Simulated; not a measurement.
# Phonon-limited resistivity of Li2Re in the C11b ordering, part 3 of 5

Each step names its level of theory.

So far. Step 4 (Tight relaxation): The largest force is now 3.8e-4 eV/Å and the largest stress component 0.0053 GPa, small enough for phonons. Step 5 (Lattice stability: q 2×2×2, k 6×6×6): Among the solved wavevectors the lowest mode, translations apart, is 20.7 cm⁻¹, so these are real on this k mesh.

The structure was built from a prototype and need not be the compound's stable phase.

## 6. Resistivity: q 2×2×2, k 6×6×6, scattering 12×12×12

Level of this step: DFT PBE, scalar-relativistic, plane waves, PAW.

The cheapest meshes give a first estimate and the cost of a run.

input.yaml reads:

```yaml
crystal:
  lattice:
    - [2.5505506501, 0.0, 1.2629e-06]
    - [0.0, 2.5505506501, 1.2629e-06]
    - [1.2752718415, 1.2752718415, 7.0355655402]
  atoms:
    - { symbol: Re, position: [0.0, 0.0, 0.0] }
    - { symbol: Li, position: [0.6547665215, 0.6547665215, 0.690466957] }
    - { symbol: Li, position: [0.3452334785, 0.3452334785, 0.309533043] }
kpoints:
  mp_grid: { grid: [6, 6, 6] }
hamiltonian:
  xc: pbe
scf:
  occupations: { method: methfessel_paxton, width: 0.2 }
output:
  eigenvalues: true
phonons:
  method: dfpt
  qmesh: [2, 2, 2]
  temperatures: { t_max: 1000, t_step: 50 }
  qpath:
    path:
      - [[0.0, 0.0, 0.0], [0.5, 0.5, 0.5], [0.5, 0.5, 0.75], [0.5, 0.0, 0.5], [0.0, 0.0, 0.0], [0.0, 0.0, 0.5], [0.48357218, 0.0, 0.74178609]]
      - [[0.51642782, 0.0, 0.25821391], [0.0, 0.0, 0.0]]
      - [[0.5, 0.5, 0.5], [0.51642782, 0.48357218, 0.5]]
      - [[0.48357218, 0.48357218, 0.98357218], [0.0, 0.0, 0.5]]
    npoints: 10
  electrical_resistivity:
    mesh: [12, 12, 12]
    temperatures: [20.0, 50.0, 77.0, 100.0, 150.0, 200.0, 300.0, 400.0, 600.0, 800.0]
  electron_occupations: "off"
```

Started as:

```sh
$ dft run input.yaml --threads 4 --pin off --max-ram 8192MiB --backend cpu --events-out ev --progress --plain --runs-dir out
```

Numbers of over 12 decimals in the logs are rounded to 6 here.

The program printed:

```text
[...]
Crystal: 3 atoms, lattice volume = 45.769 Å³
Basis set: ecut = 420 eV, 891 PW (Γ), exchange–correlation on 36×36×100 points (8 copies of the dense FFT grid, shifted against one another)
Bands: 15, of which v1, the nominal top of the filled ones, is band 11 counted from 1 (10 counted from 0)
Symmetry: 16 space group operations
k-points: 68 of 216 (irreducible under 4 space group operations)
[...]
SCF iter   1: F=—  HF=-11276.800378 eV  |F-HF|=—  |Δ(HF+E_count)|=         —  Δρ=1.15e-2  dr2=3.04e-1  ethr=1.77e-3  ⟨swp⟩=4.7  Hψ=4610  notcnv=0
[...]
SCF iter   9: F=-11276.749822 eV  HF=-11276.749822 eV  |F-HF|=1.82e-12  |Δ(HF+E_count)|=  4.55e-11  S|Δr|=    0.00e0  Δρ=5.66e-8  dr2=6.33e-13  ethr=1.00e-12  ⟨swp⟩=5.6  Hψ=3961  notcnv=0
SCF 1 converged in 9 iterations: F = -11276.749822 eV  dr2 = 6.33e-13
[...]
k-points: 30 of 216
SCF iter   1: F=—  HF=-11276.800403 eV  |F-HF|=—  |Δ(HF+E_count)|=         —  Δρ=1.15e-2  dr2=3.04e-1  ethr=1.77e-3  ⟨swp⟩=4.6  Hψ=2025  notcnv=0
[...]
SCF iter   9: F=-11276.749822 eV  HF=-11276.749822 eV  |F-HF|=0.00e0  |Δ(HF+E_count)|=  6.18e-11  S|Δr|=    0.00e0  Δρ=5.75e-8  dr2=6.64e-13  ethr=1.00e-12  ⟨swp⟩=2.9  Hψ=929  notcnv=0
SCF 2 converged in 9 iterations: F = -11276.749822 eV  dr2 = 6.64e-13
[...]
SCF converged after 9 iterations
[...]
Free energy (F): -11276.749822 eV
[...]
Internal energy: -11276.747710 eV  (E = F + TS)
E sigma→0 (E₀):  -11276.749294 eV
Entropy (-TS):   -0.002112 eV (-0.704 meV/atom)
Fermi energy:    8.693140 eV
[...]
--- Band table (eV; the first three rows and the last of 68) ---
  k-point 0: bands = [... 7 lower, 3.6573, 5.1758, 7.1820, 7.4997, 10.6977, 10.6977, 12.5965, 14.8845]
  k-point 1: bands = [... 7 lower, 3.6573, 5.2358, 6.7020, 7.9921, 10.6979, 10.6979, 12.5965, 14.6532]
  k-point 2: bands = [... 7 lower, 3.6573, 5.4149, 6.1738, 8.4991, 10.6983, 10.6983, 12.5965, 14.2246]
  k-point 67: bands = [... 7 lower, 6.1728, 6.1865, 9.4565, 12.6641, 13.4453, 14.4143, 15.2828, 16.0984]
[...]
ASR residual: 2.636e-5 → 0.000e0 eV/Å²; symmetrization residual: 3.796e-8 eV/Å²
[...]
ASR residual per site (eV/Å²): 2.64e-5 1.13e-5 1.13e-5
  Γ frequencies (cm⁻¹): 0.00 0.00 0.00 210.67 210.67 217.28 217.28 353.99 389.30
--- Phonons (arbitrary-q DFPT): 6 irreducible q on the 2×2×2 mesh ---
[...]
interpolated dispersion: 94 rows × 9 modes
[...]
--- Electrical resistivity: potentials and phonons of a 2×2×2 supercell ---
  scattering by harmonic phonons alone, with no dipole-dipole term; scattering by other electrons, impurities, surfaces and spin disorder is left out, and so is spin–orbit coupling
  the resistivity is that of a variational response, whose dependence on the energy is improved iteratively
  at the Fermi level of each mesh (of a tensor a third of its trace):
           mesh   spin    states/(eV spin)  plasma energy (eV)         λ      λ_tr    ħω_log (meV)
       12×12×12                     0.6721              5.7354    0.5375    0.5135          12.633
          6×6×6                     0.7708              6.7369    0.9213    0.8979           8.858
          3×3×3                     0.7958              8.1247    1.7787    2.2891           5.907
  resistivity on the deck's mesh, µΩ·cm:
     T (K)       trace/3  mesh converged            xx            yy            zz    lowest order   relaxation time
     20.00     8.7630e-2              no     6.9153e-2     6.9153e-2     1.2458e-1       1.6547e-1         1.1410e-1
     50.00      1.1854e0              no     8.9864e-1     8.9864e-1      1.7590e0        1.6103e0          1.3374e0
     77.00      2.7955e0              no      2.0911e0      2.0911e0      4.2043e0        3.5002e0          3.0781e0
    100.00      4.3160e0              no      3.2008e0      3.2008e0      6.5464e0        5.2286e0          4.7125e0
    150.00      7.8720e0              no      5.7417e0      5.7417e0      1.2133e1        9.1410e0          8.5296e0
    200.00      1.1552e1              no      8.3321e0      8.3321e0      1.7993e1        1.3105e1          1.2479e1
    300.00      1.8832e1              no      1.3447e1      1.3447e1      2.9601e1        2.0950e1          2.0288e1
    400.00      2.5937e1              no      1.8484e1      1.8484e1      4.0843e1        2.8703e1          2.7908e1
    600.00      3.9950e1              no      2.8597e1      2.8597e1      6.2655e1        4.4456e1          4.2918e1
    800.00      5.4089e1              no      3.8996e1      3.8996e1      8.4274e1        6.1142e1          5.8042e1
  mean free path at 20 K (of a tensor a third of its trace): 1768 nm by what each carries, 1360 by the Fermi surface alone
  Hall coefficient in a weak field at 20 K (a third of the trace): 2.249e-10 m³/C (how far it moves between the two finest meshes is not known); by each state's relaxation time: 2.761e-10 m³/C; by a constant relaxation time: 9.933e-11 m³/C
[...]
the resistivity times a path that all electrons share, by the Fermi surface of the deck's mesh alone (a third of the trace): 1.249e-15 Ω·m²
  not converged in the mesh (λ; λ_tr; the resistivity at 20 K by 103.05 %; the resistivity at 50 K by 45.01 %; the resistivity at 77 K by 37.72 %; the resistivity at 100 K by 35.54 %; the resistivity at 150 K by 33.79 %; the resistivity at 200 K by 33.49 %; the resistivity at 300 K by 33.63 %; the resistivity at 400 K by 34.48 %; the resistivity at 600 K by 36.68 %; the resistivity at 800 K by 38.49 %): between neigh [...]
  vibrations of 8 cells: unjudged by the run; compare a larger repeat
  the changes of the potential over all sites missed a rigid shift's by 0.00 % (the site terms' by 0.02 %)
  between the force constants' wavevectors the phonons are obtained by Fourier interpolation alone: phonons.electron_occupations is off
```

Elapsed: 80 s, on 4 threads of Arm Neoverse V2, shared host; peak memory 0.78 GiB; 5.1 min of CPU time.

This step gave:

```yaml
resistivity_at_300_k: 18.83 μΩ cm, mean of the axes
coupling_constant_lambda: 0.5375
density_of_states_at_the_fermi_level: 0.6721 states/eV a spin and cell
log_mean_phonon_energy_omega_log: 12.63 meV
transport_coupling_constant_lambda_tr: 0.5767, 0.5767, 0.3872 (xx, yy, zz)
drude_plasma_energy: 6.51, 6.51, 3.733 eV (xx, yy, zz)
resistivity_times_mean_free_path: 8.343, 8.343, 20.78 × 10⁻¹⁶ Ω m² (xx, yy, zz)
second_moment_phonon_energy_omega: 20.65 meV, from the broadened α²F curve
```

The Eliashberg function α²F has structure finer than the step of the table below, so its rows give means over 2.5 meV, whole bins alone (the curve runs from 0.227 to 57.8 meV). Peaks (meV: height): α²F 10.65: 0.325, 13.82: 0.250, 17.45: 0.372, 42.37: 0.164, 47.35: 0.145, 52.79: 0.117; α²F tr 10.65: 0.204, 18.35: 0.418, 42.37: 0.176, 47.35: 0.164.

The Eliashberg function α²F by phonon energy; means over each step:

```csv
phonon energy (meV),α²F,α²F tr
2.5,0.0125,0.00910
5.0,0.0521,0.0538
7.5,0.0660,0.0693
10.0,0.189,0.139
12.5,0.196,0.172
15.0,0.212,0.207
17.5,0.287,0.349
20.0,0.0200,0.0369
22.5,0.00805,0.00683
25.0,0.0229,0.0176
27.5,0.0336,0.0257
30.0,0.0256,0.0220
32.5,0.0265,0.0246
35.0,0.0297,0.0279
37.5,0.0288,0.0265
40.0,0.0409,0.0411
42.5,0.117,0.123
45.0,0.0789,0.0845
47.5,0.110,0.107
50.0,0.0584,0.0526
52.5,0.0902,0.0679
55.0,0.0461,0.0489
```

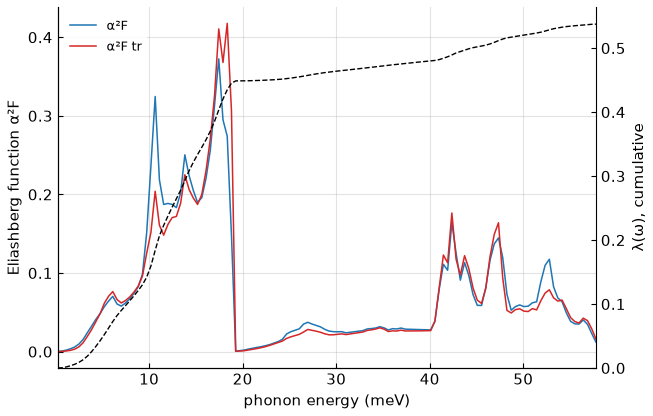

Eliashberg function α²F against phonon energy. The dashed line is the running λ.

Resistivity, by row:

```csv
T (K),ρ_xx (μΩ cm),ρ_yy,ρ_zz,"ρ by Ziman's lowest order, mean","ρ by relaxation times, mean",within 2 % of the coarser mesh
20,0.06915,0.06915,0.1246,0.1655,0.1141,no
50,0.8986,0.8986,1.759,1.61,1.337,no
77,2.091,2.091,4.204,3.5,3.078,no
100,3.201,3.201,6.546,5.229,4.713,no
150,5.742,5.742,12.13,9.141,8.53,no
200,8.332,8.332,17.99,13.11,12.48,no
300,13.45,13.45,29.6,20.95,20.29,no
400,18.48,18.48,40.84,28.7,27.91,no
600,28.6,28.6,62.65,44.46,42.92,no
800,39,39,84.27,61.14,58.04,no
```

Some states were left unconverged by the eigensolver. By its own test the run is not converged in the mesh. λ = 0.537 and 18.8 μΩ cm at 300 K. The run's own test puts 34 % between its two finest meshes on the component of the resistivity at 300 K that moves most, so it is not converged. By the run's own test λ moves by 71 % between its two finest scattering meshes.

(Part 3 of 5 ends here.)

[Logs are printed without paths, hosts, clocks, repeated set-up lines and the standing remarks that a program may print on its own settings, such as how far it seeks lower states.]

[Hosts, paths, dates, database ids (printed as entryN), source tags and the programs' standing remarks are cut or masked in the printed files.]
